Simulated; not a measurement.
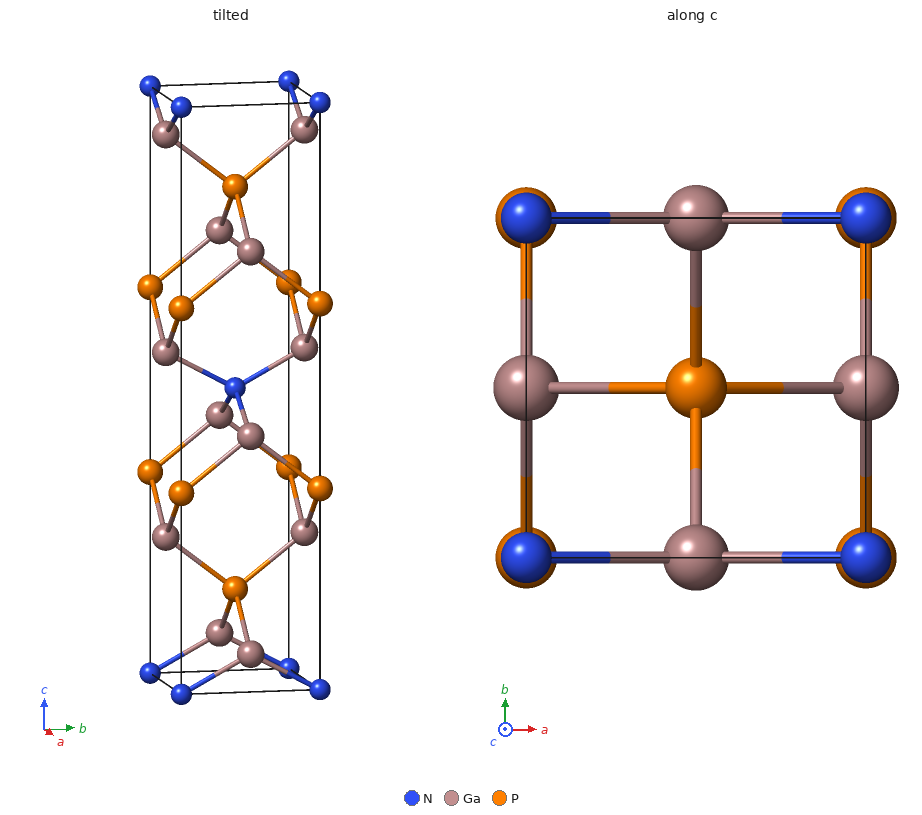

Crystal structure, ball-and-stick style, seen slightly off an axis and along the c axis. The conventional unit cell is outlined; an atom on or near a face, edge or corner is repeated at each equivalent position.

Ga3P2N, space group I-4m2 (No. 119), a = 3.649 Å, b = 3.649 Å, c = 15.256 Å, α = 90.00°, β = 90.00°, γ = 90.00°. The structure was taken from a structure type filled with these elements by a generator (whether the compound takes this form wasn't checked). Earlier steps of the study, as a rule a relaxation of our own, may have changed the cell and positions, so they can lie some per cent off the listed ones. The program was used for an electronic-structure calculation on it.

This one geometry was computed with an electronic-structure code (DFT, plane waves, PAW) at five levels of theory: PBE, r2SCAN, HSE06, PBE0 and PBE with spin-orbit coupling. It was relaxed beforehand with r2SCAN.

### Which level gives the highest pressure at this volume, and what does that say about its equilibrium volume?

Highest: PBE (3.3 GPa) and PBE with spin-orbit coupling (3.3 GPa), which points to the largest equilibrium volume. Lowest, with the smallest volume: r2SCAN (0.0 GPa), HSE06 (0.5 GPa) and PBE0 (0.3 GPa). Levels within 0.5 GPa of each other can't be told apart.

### How does the band gap change with the level of theory?

PBE with spin-orbit coupling: a gap of 0.27 eV, direct; PBE: a gap of 0.29 eV, direct; r2SCAN: a gap of 0.61 eV, direct; HSE06: a gap of 1.06 eV, direct; PBE0: a gap of 1.70 eV, direct.

### Collect the results in a table.

| level | cutoff (eV) | k-mesh of the run's cell | gap (eV) | pressure (GPa) |
| --- | --- | --- | --- | --- |
| PBE | 420 | 10×10×10 | 0.29 | 3.3 |
| r2SCAN | 500 | 10×10×10 | 0.61 | 0.0 |
| HSE06 | 420 | 6×6×6 | 1.06 | 0.5 |
| PBE0 | 420 | 6×6×6 | 1.70 | 0.3 |
| PBE with spin-orbit coupling | 420 | 10×10×10 | 0.27 | 3.3 |

Gaps are taken on the k-mesh, the band path or extra points of each run.

Cost: 5 timed runs behind this (inputs of 6 atoms) needed 14 s to 3.8 min of wall time each (median 58 s), on 4 threads of Arm Neoverse V2. Of these: PBE band structure, 14 s; r2SCAN single point, 21 s; HSE06 single point, 3.6 min; PBE0 single point, 3.8 min. Launch command: `dft run input.yaml --threads 4 --pin off --max-ram 6451MiB --backend cpu --events-out ev --progress --plain --runs-dir out`. Each time covers all that its run computed. The hosts were shared with other jobs. The program was a development build.
